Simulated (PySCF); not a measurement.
# CH6N2Si: the cost of one run

The runs use PySCF 2.14.0, with density-fitted response routines of our own; the level of theory stands in each step. All values are computed, except where a source is named. Atoms are numbered from 0 throughout.

### Step 1. The starting structure

10 atoms, charge 0, multiplicity 1; geometry from: GFN2-xTB. The atoms were then displaced at random by about 0.01 Å, so the start is not that level's minimum.

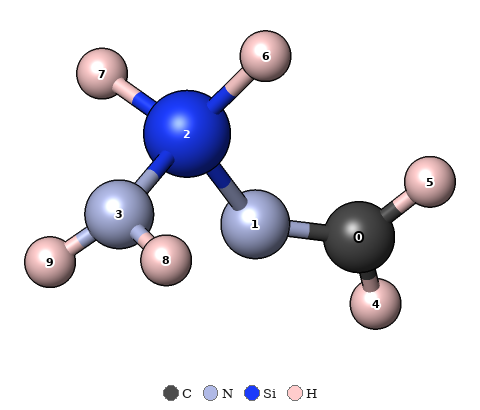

The starting geometry (carbon dark grey, nitrogen light blue, silicon blue, hydrogen pink), atoms numbered; sticks join atoms by distance.

### Step 2. Relaxing the molecule at PBE0-D3(BJ)/def2-SVP

Job settings and geometry (Å):

```
{"job": {"xc": "PBE0", "basis": "def2-SVP", "d3": "d3bj", "grid": 1, "shake": 0.01, "kind": "geom"}, "charge": 0, "multiplicity": 1}
C      1.968440    -0.514740    -0.237800
N      0.823540    -0.061900    -0.579510
Si    -0.507590     0.696150     0.250980
N     -1.906720    -0.192490    -0.004810
H      2.588290    -0.958710    -0.999590
H      2.358960    -0.433620     0.768800
H     -0.352010     0.791560     1.716500
H     -0.605030     1.985660    -0.426730
H     -2.012700    -1.110050     0.422050
H     -2.304750    -0.222790    -0.930940
```

The run is started by

```sh
$ OMP_NUM_THREADS=1 python probes_run.py task.json out
```

One launch serves the whole session: the jobs run in the order shown.

Q: Estimate the wall time and peak memory of this first job on 1 thread of Arm Neoverse V2, shared host.

About 14 s, with a peak of 0.37 GiB.
